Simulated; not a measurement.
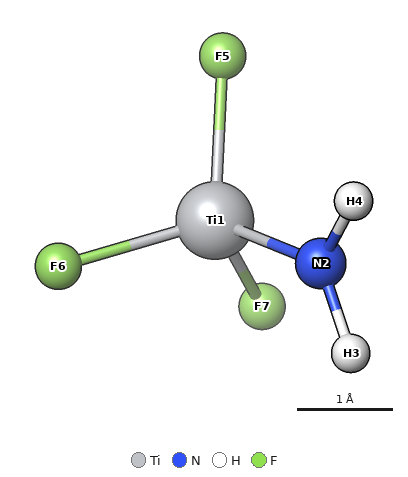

Figure 1. The structure as given in the input (ball-and-stick view, seen at a tilt; atoms are numbered from 1 in the order of the input). Sticks mark near contacts.

**Molecular dynamics of TiNH₂F₃ (part 1 of 2)**

TiNH₂F₃, computed with RKS r2SCAN/def2-SVP.

It belongs to a series of runs on one base structure; here: dynamics from the start. Figures and captions count atoms from 1; the log counts them from 0 in places.

**Input**
```yaml
crystal:
  periodic: [false, false, false]
  atoms:
    - { symbol: Ti, position_ang: [0.012141, -0.011694, 0.051737] }
    - { symbol: "N", position_ang: [0.013953, -0.019048, 1.905231] }
    - { symbol: H, position_ang: [-0.791879, -0.249502, 2.486036] }
    - { symbol: H, position_ang: [0.807108, 0.251763, 2.485786] }
    - { symbol: F, position_ang: [1.675404, 0.031745, -0.470448] }
    - { symbol: F, position_ang: [-0.836209, 1.404749, -0.539794] }
    - { symbol: F, position_ang: [-0.878618, -1.408015, -0.506749] }
basis:
  gaussian: { orbitals: def2-SVP }
hamiltonian:
  xc: r2scan
md:
  timestep: 0.25
  n_steps: 100
  ensemble: nvt_langevin
  temperature: 1500.0
  initial_velocities: maxwell_boltzmann
  seed: 380884
  friction: 0.001
  temperature_schedule:
    - { n_steps: 25, end_temperature: 1500.0 }
    - { n_steps: 75, end_temperature: 4500.0 }
```

Run as:
```bash
dft run input.yaml --threads 2 --pin off --max-ram 3072MiB --backend cpu --events-out ev --progress --plain --runs-dir out
```

**The program's output**
```
Engine: dft, aarch64-unknown-linux-gnu
Functional definition: r2SCAN
  parameter k0 = 0.174
  parameter k1 = 0.065
  parameter a1 = 4.9479
  exchange = r2scan_x(k0 = k0, k1 = k1, a1 = a1)
  correlation = r2scan_c
1112 factors; their error is unknown
mean field evaluation 1: about -32767.3232 eV, gradient 8.5e1 eV
mean field evaluation 2: about -32471.0041 eV, gradient 4.1e2 eV
mean field evaluation 4: about -32778.6004 eV, gradient 3.1e1 eV
mean field evaluation 8: about -32780.4121 eV, gradient 2.5e-1 eV
mean field evaluation 16: about -32780.3714 eV, gradient 9.2e-4 eV
mean field -32780.37136657 eV, -1204.6564283879 hartree, gradient 3.5e-5 eV, S^2 0.000000; 0 other end points of the search recorded, 0 dependent functions left out
the calculation of the forces begins
reference -32780.37141364 eV, -1204.6564301176 hartree; 29, 29 occupied and 68, 68 virtual orbitals, 1112 factors
md step     0: t =     0.00 fs  T =  1285.7 K (target 1500.0 K)  F+E_penalty+E_count = -32780.37136657 eV  E_kin = 1.163340 eV  (30 SCF iters)
these checks for a lower state are left out or cut short: starts, cluster_reference, orbital_swaps, neighbouring_geometries, increment
1112 factors; their error is unknown
mean field -32780.36438507 eV, -1204.6561718223 hartree, gradient 1.5e-5 eV, S^2 0.000000; 0 other end points of the search recorded, 0 dependent functions left out
the calculation of the forces begins
reference -32780.36443216 eV, -1204.6561735530 hartree; 29, 29 occupied and 68, 68 virtual orbitals, 1112 factors
md step     1: t =     0.25 fs  T =  1254.2 K (target 1500.0 K)  F+E_penalty+E_count = -32780.36438507 eV  E_kin = 1.134790 eV  (34 SCF iters)
[... from here on the SCF iterations and repeated set-up lines of each step are left out, up to the last step ...]
md step     2: t =     0.50 fs  T =  1232.7 K (target 1500.0 K)  F+E_penalty+E_count = -32780.34319379 eV  E_kin = 1.115398 eV  (34 SCF iters)
md step     3: t =     0.75 fs  T =  1180.8 K (target 1500.0 K)  F+E_penalty+E_count = -32780.30909726 eV  E_kin = 1.068393 eV  (34 SCF iters)
md step     4: t =     1.00 fs  T =  1128.7 K (target 1500.0 K)  F+E_penalty+E_count = -32780.26568891 eV  E_kin = 1.021310 eV  (34 SCF iters)
md step     5: t =     1.25 fs  T =  1090.9 K (target 1500.0 K)  F+E_penalty+E_count = -32780.21831992 eV  E_kin = 0.987059 eV  (34 SCF iters)
md step     6: t =     1.50 fs  T =  1051.5 K (target 1500.0 K)  F+E_penalty+E_count = -32780.17453612 eV  E_kin = 0.951423 eV  (34 SCF iters)
md step     7: t =     1.75 fs  T =  1012.0 K (target 1500.0 K)  F+E_penalty+E_count = -32780.14013410 eV  E_kin = 0.915672 eV  (34 SCF iters)
md step     8: t =     2.00 fs  T =  1002.4 K (target 1500.0 K)  F+E_penalty+E_count = -32780.11881551 eV  E_kin = 0.906975 eV  (34 SCF iters)
md step     9: t =     2.25 fs  T =   991.7 K (target 1500.0 K)  F+E_penalty+E_count = -32780.11305048 eV  E_kin = 0.897305 eV  (34 SCF iters)
md step    10: t =     2.50 fs  T =  1005.5 K (target 1500.0 K)  F+E_penalty+E_count = -32780.12179397 eV  E_kin = 0.909792 eV  (34 SCF iters)
md step    11: t =     2.75 fs  T =  1012.6 K (target 1500.0 K)  F+E_penalty+E_count = -32780.14070238 eV  E_kin = 0.916200 eV  (34 SCF iters)
md step    12: t =     3.00 fs  T =  1051.4 K (target 1500.0 K)  F+E_penalty+E_count = -32780.16384247 eV  E_kin = 0.951345 eV  (34 SCF iters)
md step    13: t =     3.25 fs  T =  1075.8 K (target 1500.0 K)  F+E_penalty+E_count = -32780.18567659 eV  E_kin = 0.973432 eV  (34 SCF iters)
md step    14: t =     3.50 fs  T =  1088.8 K (target 1500.0 K)  F+E_penalty+E_count = -32780.20131340 eV  E_kin = 0.985191 eV  (34 SCF iters)
md step    15: t =     3.75 fs  T =  1094.3 K (target 1500.0 K)  F+E_penalty+E_count = -32780.20732979 eV  E_kin = 0.990173 eV  (34 SCF iters)
md step    16: t =     4.00 fs  T =  1084.3 K (target 1500.0 K)  F+E_penalty+E_count = -32780.20210202 eV  E_kin = 0.981112 eV  (33 SCF iters)
md step    17: t =     4.25 fs  T =  1060.9 K (target 1500.0 K)  F+E_penalty+E_count = -32780.18578175 eV  E_kin = 0.959929 eV  (31 SCF iters)
md step    18: t =     4.50 fs  T =  1036.4 K (target 1500.0 K)  F+E_penalty+E_count = -32780.15947785 eV  E_kin = 0.937779 eV  (34 SCF iters)
md step    19: t =     4.75 fs  T =  1002.6 K (target 1500.0 K)  F+E_penalty+E_count = -32780.12504223 eV  E_kin = 0.907151 eV  (34 SCF iters)
md step    20: t =     5.00 fs  T =   965.3 K (target 1500.0 K)  F+E_penalty+E_count = -32780.08466915 eV  E_kin = 0.873403 eV  (34 SCF iters)
md step    21: t =     5.25 fs  T =   923.6 K (target 1500.0 K)  F+E_penalty+E_count = -32780.04110247 eV  E_kin = 0.835703 eV  (34 SCF iters)
md step    22: t =     5.50 fs  T =   876.5 K (target 1500.0 K)  F+E_penalty+E_count = -32779.99728581 eV  E_kin = 0.793084 eV  (33 SCF iters)
md step    23: t =     5.75 fs  T =   817.1 K (target 1500.0 K)  F+E_penalty+E_count = -32779.95591850 eV  E_kin = 0.739326 eV  (34 SCF iters)
md step    24: t =     6.00 fs  T =   788.5 K (target 1500.0 K)  F+E_penalty+E_count = -32779.91921827 eV  E_kin = 0.713426 eV  (33 SCF iters)
md step    25: t =     6.25 fs  T =   757.2 K (target 1500.0 K)  F+E_penalty+E_count = -32779.88888335 eV  E_kin = 0.685114 eV  (34 SCF iters)
md step    26: t =     6.50 fs  T =   740.3 K (target 1520.0 K)  F+E_penalty+E_count = -32779.86671743 eV  E_kin = 0.669815 eV  (34 SCF iters)
md step    27: t =     6.75 fs  T =   715.5 K (target 1560.0 K)  F+E_penalty+E_count = -32779.85301659 eV  E_kin = 0.647389 eV  (34 SCF iters)
md step    28: t =     7.00 fs  T =   713.3 K (target 1600.0 K)  F+E_penalty+E_count = -32779.84771893 eV  E_kin = 0.645395 eV  (34 SCF iters)
md step    29: t =     7.25 fs  T =   709.2 K (target 1640.0 K)  F+E_penalty+E_count = -32779.85075365 eV  E_kin = 0.641724 eV  (34 SCF iters)
md step    30: t =     7.50 fs  T =   724.1 K (target 1680.0 K)  F+E_penalty+E_count = -32779.86145295 eV  E_kin = 0.655198 eV  (34 SCF iters)
md step    31: t =     7.75 fs  T =   742.9 K (target 1720.0 K)  F+E_penalty+E_count = -32779.87927254 eV  E_kin = 0.672200 eV  (34 SCF iters)
md step    32: t =     8.00 fs  T =   762.7 K (target 1760.0 K)  F+E_penalty+E_count = -32779.90261727 eV  E_kin = 0.690121 eV  (34 SCF iters)
md step    33: t =     8.25 fs  T =   791.3 K (target 1800.0 K)  F+E_penalty+E_count = -32779.92863661 eV  E_kin = 0.716005 eV  (34 SCF iters)
md step    34: t =     8.50 fs  T =   842.9 K (target 1840.0 K)  F+E_penalty+E_count = -32779.95552991 eV  E_kin = 0.762676 eV  (34 SCF iters)
md step    35: t =     8.75 fs  T =   877.3 K (target 1880.0 K)  F+E_penalty+E_count = -32779.98087595 eV  E_kin = 0.793769 eV  (34 SCF iters)
md step    36: t =     9.00 fs  T =   902.0 K (target 1920.0 K)  F+E_penalty+E_count = -32780.00128514 eV  E_kin = 0.816167 eV  (31 SCF iters)
md step    37: t =     9.25 fs  T =   916.1 K (target 1960.0 K)  F+E_penalty+E_count = -32780.01353950 eV  E_kin = 0.828863 eV  (33 SCF iters)
md step    38: t =     9.50 fs  T =   938.4 K (target 2000.0 K)  F+E_penalty+E_count = -32780.01468870 eV  E_kin = 0.849093 eV  (33 SCF iters)
md step    39: t =     9.75 fs  T =   930.1 K (target 2040.0 K)  F+E_penalty+E_count = -32780.00266619 eV  E_kin = 0.841543 eV  (33 SCF iters)
md step    40: t =    10.00 fs  T =   896.3 K (target 2080.0 K)  F+E_penalty+E_count = -32779.97676662 eV  E_kin = 0.810961 eV  (33 SCF iters)
md step    41: t =    10.25 fs  T =   844.8 K (target 2120.0 K)  F+E_penalty+E_count = -32779.93832642 eV  E_kin = 0.764367 eV  (33 SCF iters)
md step    42: t =    10.50 fs  T =   753.2 K (target 2160.0 K)  F+E_penalty+E_count = -32779.89289728 eV  E_kin = 0.681546 eV  (33 SCF iters)
md step    43: t =    10.75 fs  T =   706.6 K (target 2200.0 K)  F+E_penalty+E_count = -32779.84744702 eV  E_kin = 0.639357 eV  (33 SCF iters)
md step    44: t =    11.00 fs  T =   659.0 K (target 2240.0 K)  F+E_penalty+E_count = -32779.80866106 eV  E_kin = 0.596260 eV  (33 SCF iters)
md step    45: t =    11.25 fs  T =   620.4 K (target 2280.0 K)  F+E_penalty+E_count = -32779.78251978 eV  E_kin = 0.561331 eV  (33 SCF iters)
md step    46: t =    11.50 fs  T =   613.0 K (target 2320.0 K)  F+E_penalty+E_count = -32779.77178796 eV  E_kin = 0.554696 eV  (33 SCF iters)
md step    47: t =    11.75 fs  T =   620.5 K (target 2360.0 K)  F+E_penalty+E_count = -32779.77708716 eV  E_kin = 0.561430 eV  (33 SCF iters)
md step    48: t =    12.00 fs  T =   652.8 K (target 2400.0 K)  F+E_penalty+E_count = -32779.79669131 eV  E_kin = 0.590641 eV  (33 SCF iters)
md step    49: t =    12.25 fs  T =   691.5 K (target 2440.0 K)  F+E_penalty+E_count = -32779.82660764 eV  E_kin = 0.625669 eV  (33 SCF iters)
md step    50: t =    12.50 fs  T =   711.7 K (target 2480.0 K)  F+E_penalty+E_count = -32779.86043231 eV  E_kin = 0.643959 eV  (32 SCF iters)
md step    51: t =    12.75 fs  T =   763.3 K (target 2520.0 K)  F+E_penalty+E_count = -32779.89134713 eV  E_kin = 0.690626 eV  (33 SCF iters)
md step    52: t =    13.00 fs  T =   809.1 K (target 2560.0 K)  F+E_penalty+E_count = -32779.91432182 eV  E_kin = 0.732055 eV  (33 SCF iters)
md step    53: t =    13.25 fs  T =   839.8 K (target 2600.0 K)  F+E_penalty+E_count = -32779.92585206 eV  E_kin = 0.759846 eV  (33 SCF iters)
md step    54: t =    13.50 fs  T =   839.4 K (target 2640.0 K)  F+E_penalty+E_count = -32779.92432203 eV  E_kin = 0.759538 eV  (34 SCF iters)
md step    55: t =    13.75 fs  T =   821.2 K (target 2680.0 K)  F+E_penalty+E_count = -32779.90976297 eV  E_kin = 0.743015 eV  (31 SCF iters)
md step    56: t =    14.00 fs  T =   779.1 K (target 2720.0 K)  F+E_penalty+E_count = -32779.88442829 eV  E_kin = 0.704984 eV  (34 SCF iters)
md step    57: t =    14.25 fs  T =   772.8 K (target 2760.0 K)  F+E_penalty+E_count = -32779.85110262 eV  E_kin = 0.699267 eV  (34 SCF iters)
md step    58: t =    14.50 fs  T =   742.1 K (target 2800.0 K)  F+E_penalty+E_count = -32779.81264012 eV  E_kin = 0.671446 eV  (33 SCF iters)
md step    59: t =    14.75 fs  T =   702.5 K (target 2840.0 K)  F+E_penalty+E_count = -32779.77294875 eV  E_kin = 0.635600 eV  (35 SCF iters)
md step    60: t =    15.00 fs  T =   644.8 K (target 2880.0 K)  F+E_penalty+E_count = -32779.73463044 eV  E_kin = 0.583448 eV  (35 SCF iters)
md step    61: t =    15.25 fs  T =   621.4 K (target 2920.0 K)  F+E_penalty+E_count = -32779.70011546 eV  E_kin = 0.562285 eV  (35 SCF iters)
md step    62: t =    15.50 fs  T =   591.2 K (target 2960.0 K)  F+E_penalty+E_count = -32779.67055788 eV  E_kin = 0.534930 eV  (35 SCF iters)
md step    63: t =    15.75 fs  T =   574.4 K (target 3000.0 K)  F+E_penalty+E_count = -32779.64809213 eV  E_kin = 0.519734 eV  (35 SCF iters)
md step    64: t =    16.00 fs  T =   559.0 K (target 3040.0 K)  F+E_penalty+E_count = -32779.63524767 eV  E_kin = 0.505791 eV  (33 SCF iters)
md step    65: t =    16.25 fs  T =   559.0 K (target 3080.0 K)  F+E_penalty+E_count = -32779.63174145 eV  E_kin = 0.505829 eV  (35 SCF iters)
md step    66: t =    16.50 fs  T =   567.8 K (target 3120.0 K)  F+E_penalty+E_count = -32779.63627912 eV  E_kin = 0.513761 eV  (35 SCF iters)
md step    67: t =    16.75 fs  T =   581.5 K (target 3160.0 K)  F+E_penalty+E_count = -32779.64894556 eV  E_kin = 0.526143 eV  (35 SCF iters)
md step    68: t =    17.00 fs  T =   590.8 K (target 3200.0 K)  F+E_penalty+E_count = -32779.66962669 eV  E_kin = 0.534604 eV  (35 SCF iters)
md step    69: t =    17.25 fs  T =   633.0 K (target 3240.0 K)  F+E_penalty+E_count = -32779.69810072 eV  E_kin = 0.572784 eV  (35 SCF iters)
md step    70: t =    17.50 fs  T =   680.4 K (target 3280.0 K)  F+E_penalty+E_count = -32779.73249075 eV  E_kin = 0.615670 eV  (35 SCF iters)
md step    71: t =    17.75 fs  T =   732.2 K (target 3320.0 K)  F+E_penalty+E_count = -32779.76959265 eV  E_kin = 0.662534 eV  (35 SCF iters)
md step    72: t =    18.00 fs  T =   796.8 K (target 3360.0 K)  F+E_penalty+E_count = -32779.80724393 eV  E_kin = 0.720997 eV  (35 SCF iters)
md step    73: t =    18.25 fs  T =   829.7 K (target 3400.0 K)  F+E_penalty+E_count = -32779.84189220 eV  E_kin = 0.750699 eV  (30 SCF iters)
md step    74: t =    18.50 fs  T =   867.9 K (target 3440.0 K)  F+E_penalty+E_count = -32779.86971188 eV  E_kin = 0.785277 eV  (34 SCF iters)
md step    75: t =    18.75 fs  T =   873.0 K (target 3480.0 K)  F+E_penalty+E_count = -32779.88799666 eV  E_kin = 0.789864 eV  (34 SCF iters)
md step    76: t =    19.00 fs  T =   902.6 K (target 3520.0 K)  F+E_penalty+E_count = -32779.89407906 eV  E_kin = 0.816651 eV  (34 SCF iters)
md step    77: t =    19.25 fs  T =   913.3 K (target 3560.0 K)  F+E_penalty+E_count = -32779.88613031 eV  E_kin = 0.826365 eV  (34 SCF iters)
md step    78: t =    19.50 fs  T =   888.1 K (target 3600.0 K)  F+E_penalty+E_count = -32779.86482464 eV  E_kin = 0.803559 eV  (33 SCF iters)
md step    79: t =    19.75 fs  T =   894.1 K (target 3640.0 K)  F+E_penalty+E_count = -32779.83282922 eV  E_kin = 0.808975 eV  (34 SCF iters)
md step    80: t =    20.00 fs  T =   839.0 K (target 3680.0 K)  F+E_penalty+E_count = -32779.79559256 eV  E_kin = 0.759173 eV  (34 SCF iters)
md step    81: t =    20.25 fs  T =   818.8 K (target 3720.0 K)  F+E_penalty+E_count = -32779.76002210 eV  E_kin = 0.740837 eV  (33 SCF iters)
md step    82: t =    20.50 fs  T =   795.7 K (target 3760.0 K)  F+E_penalty+E_count = -32779.73329354 eV  E_kin = 0.720005 eV  (34 SCF iters)
md step    83: t =    20.75 fs  T =   816.1 K (target 3800.0 K)  F+E_penalty+E_count = -32779.72163765 eV  E_kin = 0.738446 eV  (34 SCF iters)
md step    84: t =    21.00 fs  T =   833.2 K (target 3840.0 K)  F+E_penalty+E_count = -32779.72924030 eV  E_kin = 0.753900 eV  (33 SCF iters)
md step    85: t =    21.25 fs  T =   858.4 K (target 3880.0 K)  F+E_penalty+E_count = -32779.75477597 eV  E_kin = 0.776738 eV  (34 SCF iters)
md step    86: t =    21.50 fs  T =   869.9 K (target 3920.0 K)  F+E_penalty+E_count = -32779.79476788 eV  E_kin = 0.787078 eV  (33 SCF iters)
md step    87: t =    21.75 fs  T =   928.9 K (target 3960.0 K)  F+E_penalty+E_count = -32779.84392784 eV  E_kin = 0.840504 eV  (33 SCF iters)
md step    88: t =    22.00 fs  T =  1006.2 K (target 4000.0 K)  F+E_penalty+E_count = -32779.89414418 eV  E_kin = 0.910431 eV  (34 SCF iters)
md step    89: t =    22.25 fs  T =  1037.1 K (target 4040.0 K)  F+E_penalty+E_count = -32779.93842316 eV  E_kin = 0.938356 eV  (33 SCF iters)
md step    90: t =    22.50 fs  T =  1088.1 K (target 4080.0 K)  F+E_penalty+E_count = -32779.97006992 eV  E_kin = 0.984508 eV  (33 SCF iters)
md step    91: t =    22.75 fs  T =  1092.6 K (target 4120.0 K)  F+E_penalty+E_count = -32779.98614561 eV  E_kin = 0.988569 eV  (31 SCF iters)
md step    92: t =    23.00 fs  T =  1114.2 K (target 4160.0 K)  F+E_penalty+E_count = -32779.98662755 eV  E_kin = 1.008155 eV  (33 SCF iters)
md step    93: t =    23.25 fs  T =  1099.4 K (target 4200.0 K)  F+E_penalty+E_count = -32779.97317639 eV  E_kin = 0.994780 eV  (33 SCF iters)
md step    94: t =    23.50 fs  T =  1059.4 K (target 4240.0 K)  F+E_penalty+E_count = -32779.94851803 eV  E_kin = 0.958524 eV  (33 SCF iters)
md step    95: t =    23.75 fs  T =  1057.5 K (target 4280.0 K)  F+E_penalty+E_count = -32779.91503332 eV  E_kin = 0.956864 eV  (33 SCF iters)
```

Run time: the r2SCAN/def2-SVP dynamics run behind this (7 atoms in its input) took 7 min (wall time) on 2 threads of Arm Neoverse V2, with a peak memory of 0.19 GiB. The host was shared with other jobs. The program was a development build.
